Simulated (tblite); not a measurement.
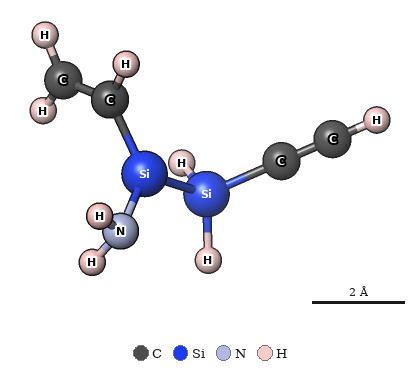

*The input geometry (ball-and-stick view, seen at a tilt).*

**Run report: C$_{4}$H$_{8}$NSi$_{2}$, geometry relaxation (part 1 of 4)**

C$_{4}$H$_{8}$NSi$_{2}$, multiplicity 2, SMILES C#C[SiH2][Si](N)C=C, computed with GFN2-xTB geometry optimisation, gas phase (tblite 0.8.0).

It belongs to a series of runs on one base structure; here: H removed from Si.

Input file:
```
{"job": {"kind": "relax", "xc": "GFN2-xTB", "basis": "xTB"}, "charge": 0, "multiplicity": 2}
C      3.758800     0.152000     0.387500
C      2.722700    -0.196700    -0.160000
Si     1.205100    -0.721700    -0.975600
Si    -0.531500    -0.499200     0.292100
N     -1.360900    -1.888100     0.916900
C     -1.240200     1.128500     0.509400
C     -1.991700     1.772500    -0.409500
H      4.656900     0.454900     0.864500
H      1.285000    -2.080300    -1.522900
H      1.038100     0.220200    -2.121500
H     -1.830600    -2.404100     0.128200
H     -2.031700    -1.698900     1.680900
H     -1.082900     1.714200     1.446500
H     -2.377300     2.748900    -0.213000
H     -2.224300     1.305700    -1.362200
```

The first line tells a small driver script what to run in tblite; the rest is the geometry in Å.

Run on 1 CPU thread, shared host.

Launch command:
```bash
OMP_NUM_THREADS=1 python <driver script> task.json out
```

Log:
```
step      E/eV     max force
  0    -512.04690    3.746
  1    -512.16030    7.117
  2    -512.28301    3.345
  3    -512.38806    1.172
  4    -512.43508    0.917
  5    -512.51463    1.270
  6    -512.59613    1.349
  7    -512.62095    0.622
  8    -512.64559    0.569
  9    -512.66099    0.756
 10    -512.68428    0.597
 11    -512.69722    0.317
 12    -512.70504    0.218
 13    -512.71006    0.262
 14    -512.71572    0.235
 15    -512.72144    0.228
 16    -512.72676    0.202
 17    -512.73195    0.274
 18    -512.73765    0.243
 19    -512.74368    0.242
 20    -512.74977    0.211
 21    -512.75485    0.161
 22    -512.75872    0.158
 23    -512.76292    0.212
 24    -512.76866    0.246
 25    -512.77469    0.205
 26    -512.77938    0.186
 27    -512.78238    0.151
 28    -512.78447    0.113
 29    -512.78658    0.156
 30    -512.78878    0.139
 31    -512.79044    0.102
 32    -512.79179    0.095
 33    -512.79318    0.124
 34    -512.79441    0.110
 35    -512.79532    0.067
 36    -512.79599    0.056
 37    -512.79655    0.066
 38    -512.79711    0.069
 39    -512.79771    0.070
 40    -512.79829    0.067
 41    -512.79872    0.048
 42    -512.79906    0.045
 43    -512.79940    0.042
 44    -512.79981    0.049
 45    -512.80033    0.066
 46    -512.80093    0.067
 47    -512.80159    0.071
 48    -512.80238    0.079
 49    -512.80330    0.097
 50    -512.80431    0.097
 51    -512.80537    0.104
 52    -512.80644    0.103
 53    -512.80738    0.065
 54    -512.80803    0.056
 55    -512.80837    0.042
 56    -512.80858    0.040
 57    -512.80880    0.041
 58    -512.80901    0.031
 59    -512.80915    0.027
 60    -512.80923    0.023
 61    -512.80929    0.018
 62    -512.80936    0.020
 63    -512.80941    0.014
 64    -512.80944    0.012
 65    -512.80945    0.012
 66    -512.80947    0.014
 67    -512.80950    0.017
 68    -512.80956    0.023
 69    -512.80962    0.021
 70    -512.80966    0.015
 71    -512.80968    0.013
 72    -512.80971    0.013
 73    -512.80975    0.018
 74    -512.80980    0.020
 75    -512.80987    0.023
 76    -512.80993    0.022
 77    -512.80999    0.018
 78    -512.81005    0.018
 79    -512.81009    0.017
 80    -512.81012    0.016
 81    -512.81014    0.014
 82    -512.81017    0.015
 83    -512.81021    0.024
 84    -512.81026    0.029
 85    -512.81035    0.032
 86    -512.81045    0.032
 87    -512.81053    0.025
 88    -512.81059    0.020
 89    -512.81065    0.019
 90    -512.81073    0.031
 91    -512.81092    0.053
 92    -512.81127    0.074
 93    -512.81179    0.080
 94    -512.81232    0.067
 95    -512.81275    0.045
 96    -512.81299    0.038
 97    -512.81309    0.080
 98    -512.81343    0.045
 99    -512.81394    0.046
100    -512.81475    0.451
101    -512.81580    0.093
102    -512.81804    0.090
103    -512.79123    1.423
104    -512.81678    0.209
105    -512.81471    0.335
106    -512.82622    0.271
107    -512.80665    1.703
108    -512.83524    0.156
109    -512.84263    0.347
110    -512.78532    2.432
111    -512.85211    0.219
112    -512.85858    0.373
113    -512.86219    1.222
114    -512.87444    0.328
115    -512.87982    0.288
116    -512.88731    0.578
117    -512.89249    0.154
118    -512.89542    0.143
119    -512.89892    0.130
120    -512.90046    0.147
121    -512.90254    0.144
122    -512.90483    0.144
123    -512.90819    0.121
124    -512.91157    0.215
125    -512.91466    0.229
126    -512.91670    0.145
127    -512.91942    0.134
128    -512.92058    0.140
129    -512.92183    0.142
130    -512.92280    0.098
131    -512.92359    0.086
132    -512.92434    0.109
133    -512.92505    0.127
134    -512.92566    0.071
135    -512.92626    0.109
136    -512.92677    0.066
137    -512.92734    0.069
138    -512.92777    0.078
139    -512.92814    0.074
140    -512.92838    0.072
141    -512.92858    0.051
142    -512.92876    0.048
143    -512.92892    0.031
144    -512.92908    0.030
145    -512.92923    0.026
146    -512.92934    0.025
147    -512.92943    0.024
148    -512.92952    0.025
149    -512.92964    0.031
150    -512.92982    0.039
151    -512.93006    0.048
152    -512.93034    0.060
153    -512.93062    0.062
154    -512.93086    0.058
155    -512.93108    0.049
156    -512.93129    0.039
157    -512.93150    0.035
158    -512.93169    0.037
159    -512.93184    0.036
160    -512.93199    0.040
161    -512.93218    0.048
162    -512.93240    0.050
163    -512.93263    0.044
164    -512.93285    0.045
165    -512.93307    0.045
166    -512.93329    0.038
167    -512.93354    0.038
168    -512.93377    0.049
169    -512.93402    0.048
170    -512.93437    0.050
171    -512.93513    0.092
172    -512.93619    0.115
173    -512.93791    0.155
174    -512.93865    0.216
175    -512.93978    0.337
176    -512.94185    0.120
177    -512.94232    0.153
178    -512.94414    0.118
179    -512.94573    0.212
180    -512.94721    0.178
181    -512.95115    0.252
182    -512.93994    0.542
183    -512.95321    0.283
184    -512.95331    0.359
185    -512.95833    0.131
186    -512.96040    0.456
187    -512.96397    0.214
188    -512.97059    0.163
189    -512.96514    0.468
190    -512.97408    0.418
191    -512.97541    0.355
192    -512.98234    0.234
193    -512.98409    0.269
194    -512.98949    0.194
195    -512.99196    0.660
196    -512.99720    0.641
197    -513.00500    0.469
198    -512.99959    0.639
199    -513.01293    0.260
200    -513.01087    0.403
201    -513.01721    0.329
202    -513.01875    0.170
203    -513.02136    0.186
204    -513.02311    0.242
205    -513.02485    0.190
206    -513.02599    0.095
207    -513.02715    0.091
208    -513.02802    0.061
209    -513.02849    0.073
210    -513.02918    0.055
211    -513.02987    0.087
212    -513.03046    0.097
213    -513.03128    0.076
214    -513.03199    0.085
215    -513.03272    0.072
216    -513.03349    0.073
217    -513.03419    0.057
218    -513.03485    0.054
219    -513.03557    0.063
220    -513.03640    0.055
221    -513.03690    0.041
222    -513.03722    0.027
223    -513.03736    0.037
224    -513.03747    0.032
225    -513.03763    0.027
226    -513.03783    0.032
227    -513.03796    0.040
228    -513.03814    0.059
229    -513.03841    0.063
230    -513.03926    0.077
231    -513.03988    0.077
232    -513.04082    0.083
233    -513.04185    0.087
234    -513.04304    0.071
235    -513.04380    0.174
236    -513.04466    0.117
237    -513.04547    0.087
238    -513.04598    0.072
239    -513.04664    0.064
240    -513.04722    0.085
241    -513.04775    0.088
242    -513.04843    0.113
243    -513.04907    0.070
244    -513.04951    0.068
245    -513.04994    0.063
246    -513.05046    0.060
247    -513.05103    0.069
248    -513.05159    0.061
249    -513.05238    0.112
250    -513.05330    0.133
251    -513.05485    0.098
252    -513.05622    0.250
253    -513.05734    0.154
254    -513.05748    0.205
255    -513.05870    0.137
256    -513.05931    0.087
257    -513.06013    0.046
258    -513.06084    0.124
259    -513.06141    0.063
260    -513.06172    0.037
261    -513.06197    0.047
262    -513.06211    0.068
263    -513.06226    0.033
264    -513.06239    0.047
265    -513.06254    0.065
266    -513.06266    0.065
267    -513.06276    0.055
268    -513.06282    0.033
269    -513.06286    0.021
270    -513.06289    0.020
271    -513.06293    0.020
272    -513.06297    0.019
273    -513.06300    0.020
274    -513.06303    0.017
275    -513.06308    0.018
276    -513.06316    0.033
277    -513.06327    0.032
278    -513.06335    0.025
279    -513.06339    0.015
280    -513.06340    0.011
281    -513.06342    0.019
282    -513.06343    0.014
283    -513.06344    0.015
284    -513.06344    0.009
```

Trajectory as extended XYZ (Å, eV, eV/Å), 53 of the 285 frames kept, from step=0 to step=284:
```
15
Properties=species:S:1:pos:R:3:forces:R:3 step=0 energy=-512.04690
C     3.7588    0.1520    0.3875   -1.3290  -0.4660  -0.6840
C     2.7227   -0.1967   -0.1600    2.9280   0.8160   1.4120
Si    1.2051   -0.7217   -0.9756    0.1310  -0.4590  -2.2910
Si   -0.5315   -0.4992    0.2921   -0.2050  -1.5340   1.0720
N    -1.3609   -1.8881    0.9169   -1.2200  -0.4950  -0.4940
C    -1.2402    1.1285    0.5094   -1.8560   3.2200   0.4660
C    -1.9917    1.7725   -0.4095    0.7150  -0.8870   0.4510
H     4.6569    0.4549    0.8645   -0.2910  -0.0700  -0.1290
H     1.2850   -2.0803   -1.5229    0.2760  -0.0730   0.0080
H     1.0381    0.2202   -2.1215    0.2080  -0.1100   0.0400
H    -1.8306   -2.4041    0.1282    0.3590   0.4830   1.4040
H    -2.0317   -1.6989    1.6809    0.4800  -0.3920  -0.7440
H    -1.0829    1.7142    1.4465   -0.1060  -0.5920  -0.5600
H    -2.3773    2.7489   -0.2130   -0.1140   0.3280  -0.1640
H    -2.2243    1.3057   -1.3622    0.0230   0.2310   0.2140
15
Properties=species:S:1:pos:R:3:forces:R:3 step=5 energy=-512.51463
C     3.7639    0.1510    0.3889    1.0900   0.3520   0.5490
C     2.7611   -0.2005   -0.1548   -0.9830  -0.4410  -0.6520
Si    1.2123   -0.7286   -1.0602    0.0780  -0.0400   0.0290
Si   -0.4900   -0.5110    0.3812    0.4320  -0.0600   0.7330
N    -1.3961   -1.8988    0.9003   -0.1490   0.1810  -0.0910
C    -1.3020    1.1773    0.5295    0.2860  -0.1180   0.8200
C    -1.9946    1.7842   -0.4033   -0.4770   0.3620  -0.5200
H     4.6592    0.4586    0.8699   -0.2900  -0.0820  -0.1160
H     1.3183   -2.1084   -1.5369    0.2390  -0.0040  -0.1090
H     1.0602    0.2294   -2.1507    0.1820   0.0670  -0.3240
H    -1.8567   -2.4243    0.1726   -0.1760  -0.1480   0.0500
H    -2.0364   -1.7302    1.6649   -0.0030  -0.1780  -0.0800
H    -1.0893    1.7178    1.4562   -0.2080  -0.0630  -0.2170
H    -2.3914    2.7763   -0.2431   -0.0320   0.0580  -0.2040
H    -2.2229    1.3151   -1.3536    0.0110   0.1150   0.1340
15
Properties=species:S:1:pos:R:3:forces:R:3 step=11 energy=-512.69722
C     3.7554    0.1356    0.3658   -0.1390  -0.0560  -0.0860
C     2.7630   -0.2326   -0.2048    0.1510   0.0710   0.1140
Si    1.1973   -0.7208   -1.0561   -0.2070   0.0490  -0.2350
Si   -0.3989   -0.5058    0.5657    0.0140   0.1400   0.0060
N    -1.4472   -1.8530    0.8669   -0.0060   0.0200   0.0420
C    -1.3031    1.1832    0.5653   -0.1910   0.1750  -0.0700
C    -2.0074    1.7816   -0.3881    0.1950  -0.1270   0.0280
H     4.6221    0.4510    0.8653    0.1370   0.0280   0.0540
H     1.3980   -2.0806   -1.5771    0.0080   0.0060  -0.0240
H     1.1263    0.1983   -2.2209   -0.0010  -0.1550   0.0840
H    -1.8782   -2.4418    0.1712    0.0540   0.0930  -0.1320
H    -2.0490   -1.7796    1.6698   -0.0970  -0.0620   0.0440
H    -1.1623    1.7569    1.4724    0.0290   0.0860   0.1210
H    -2.3970    2.7873   -0.2943   -0.0120  -0.0670   0.1460
H    -2.2232    1.3283   -1.3399    0.0660  -0.2020  -0.0950
15
Properties=species:S:1:pos:R:3:forces:R:3 step=16 energy=-512.72676
C     3.7516    0.1304    0.3574   -0.0970  -0.0270  -0.0420
C     2.7531   -0.2308   -0.2095    0.0550   0.0650   0.0820
Si    1.1690   -0.7159   -1.0569    0.1310  -0.0140   0.0610
Si   -0.3960   -0.4774    0.5995    0.0170  -0.0430   0.0030
N    -1.4592   -1.8240    0.8687    0.0230   0.0310  -0.0170
C    -1.3081    1.2019    0.5915    0.0280  -0.0330  -0.0270
C    -1.9856    1.7624   -0.4006   -0.0170  -0.0560   0.1910
H     4.6238    0.4441    0.8610   -0.0420  -0.0440  -0.0620
H     1.4097   -2.0643   -1.5916   -0.0570  -0.0540   0.0280
H     1.1333    0.1617   -2.2376   -0.0700   0.0470  -0.0640
H    -1.8508   -2.3956    0.1345    0.0270   0.1000   0.0060
H    -2.0710   -1.8068    1.6700   -0.0090  -0.0240  -0.0920
H    -1.1816    1.7909    1.4948   -0.0500   0.0430  -0.0280
H    -2.3997    2.7536   -0.2737   -0.0760  -0.0110  -0.1830
H    -2.1930    1.2778   -1.3465    0.1380   0.0200   0.1460
15
Properties=species:S:1:pos:R:3:forces:R:3 step=22 energy=-512.75872
C     3.7424    0.1260    0.3502    0.0960   0.0270   0.0310
C     2.7294   -0.2105   -0.2007   -0.0580  -0.0300  -0.1040
Si    1.1614   -0.7134   -1.0600   -0.0310  -0.0160   0.1220
Si   -0.3656   -0.4496    0.6416   -0.0110   0.0270   0.1050
N    -1.4591   -1.7806    0.8613    0.0490  -0.0340  -0.1040
C    -1.2938    1.2242    0.6500    0.0400   0.0430   0.0780
C    -1.9752    1.7249   -0.3653    0.0150   0.0500  -0.1430
H     4.6296    0.4199    0.8359   -0.0170  -0.0080  -0.0080
H     1.3907   -2.0710   -1.5854   -0.0490  -0.0170   0.0830
H     1.1027    0.1269   -2.2683   -0.0420   0.0670  -0.0240
H    -1.8078   -2.2933    0.0680   -0.0560  -0.0380  -0.0320
H    -2.1071   -1.8447    1.6308    0.0810   0.1180  -0.0660
H    -1.2225    1.8493    1.5316    0.0270  -0.0670   0.1230
H    -2.4441    2.6994   -0.3287   -0.0210  -0.0460   0.0030
H    -2.0853    1.2004   -1.3000   -0.0240  -0.0760  -0.0660
15
Properties=species:S:1:pos:R:3:forces:R:3 step=27 energy=-512.78238
C     3.7413    0.1237    0.3398    0.0110  -0.0080  -0.0360
C     2.7249   -0.1958   -0.2164    0.0560  -0.0140  -0.0340
Si    1.1421   -0.7056   -1.0352    0.0010   0.0580  -0.0430
Si   -0.3483   -0.4231    0.6877    0.0290   0.0060  -0.0020
N    -1.4325   -1.7735    0.8168    0.0130   0.0460   0.0080
C    -1.2738    1.2554    0.6872   -0.0950  -0.0810  -0.0280
C    -1.9522    1.7010   -0.3603    0.0230  -0.0320   0.0380
H     4.6357    0.4032    0.8186    0.0150   0.0150   0.0110
H     1.3423   -2.0794   -1.5312   -0.0360   0.0210   0.0650
H     1.0538    0.1199   -2.2624   -0.0200  -0.0320   0.0820
H    -1.8031   -2.2422    0.0046   -0.0260   0.0240   0.0000
H    -2.0944   -1.8090    1.5756   -0.0220  -0.0090  -0.0510
H    -1.2399    1.8559    1.5923   -0.0430   0.0240  -0.1430
H    -2.4829    2.6450   -0.3770    0.0560  -0.0450   0.0660
H    -2.0175    1.1324   -1.2791    0.0380   0.0260   0.0650
15
Properties=species:S:1:pos:R:3:forces:R:3 step=33 energy=-512.79318
C     3.7533    0.1211    0.3216   -0.0420  -0.0150  -0.0490
C     2.7383   -0.1918   -0.2426    0.1140   0.0290   0.0390
Si    1.1316   -0.6894   -1.0185    0.0960   0.0110   0.0230
Si   -0.3242   -0.4101    0.7245   -0.0650   0.0070   0.0520
N    -1.4218   -1.7533    0.7892   -0.0340  -0.0210   0.0260
C    -1.2809    1.2465    0.7156    0.0080   0.0220  -0.0600
C    -1.9387    1.6688   -0.3527    0.0270  -0.0530   0.0490
H     4.6451    0.3967    0.8088    0.0060   0.0020  -0.0240
H     1.2994   -2.0757   -1.4757   -0.0190  -0.0490   0.0050
H     1.0158    0.1103   -2.2490   -0.0150   0.0420  -0.0420
H    -1.7970   -2.1850   -0.0412    0.0210   0.0310  -0.0280
H    -2.1030   -1.7953    1.5290   -0.0430  -0.0070   0.0230
H    -1.2739    1.8795    1.5944   -0.0250  -0.0240   0.0350
H    -2.4877    2.5991   -0.3810    0.0140   0.0090  -0.0090
H    -1.9607    1.0867   -1.2614   -0.0420   0.0170  -0.0400
15
Properties=species:S:1:pos:R:3:forces:R:3 step=38 energy=-512.79711
C     3.7697    0.1237    0.3137    0.0610   0.0190   0.0160
C     2.7580   -0.1906   -0.2526   -0.0410  -0.0100  -0.0250
Si    1.1432   -0.6830   -1.0117   -0.0470  -0.0260   0.0390
Si   -0.3246   -0.4135    0.7373    0.0250  -0.0300  -0.0150
N    -1.4277   -1.7555    0.7905    0.0060   0.0220   0.0090
C    -1.2803    1.2415    0.7157    0.0100  -0.0310   0.0330
C    -1.9387    1.6570   -0.3528   -0.0090   0.0520  -0.0440
H     4.6585    0.4004    0.8037    0.0410   0.0090  -0.0170
H     1.2802   -2.0821   -1.4533    0.0030   0.0400   0.0040
H     1.0029    0.1180   -2.2443    0.0190  -0.0190   0.0230
H    -1.7946   -2.1651   -0.0555   -0.0140   0.0150   0.0230
H    -2.1198   -1.7931    1.5218   -0.0220  -0.0180  -0.0370
H    -1.2886    1.8743    1.5957    0.0050  -0.0300   0.0080
H    -2.4801    2.5914   -0.3791   -0.0300   0.0200  -0.0170
H    -1.9628    1.0848   -1.2681   -0.0070  -0.0130  -0.0010
```

Timing: the GFN2-xTB geometry optimisation behind this (15 atoms in its input) took 3.4 s on one thread of AMD EPYC, with a peak memory of 0.18 GiB. The machine was shared with other jobs, which can slow a run.
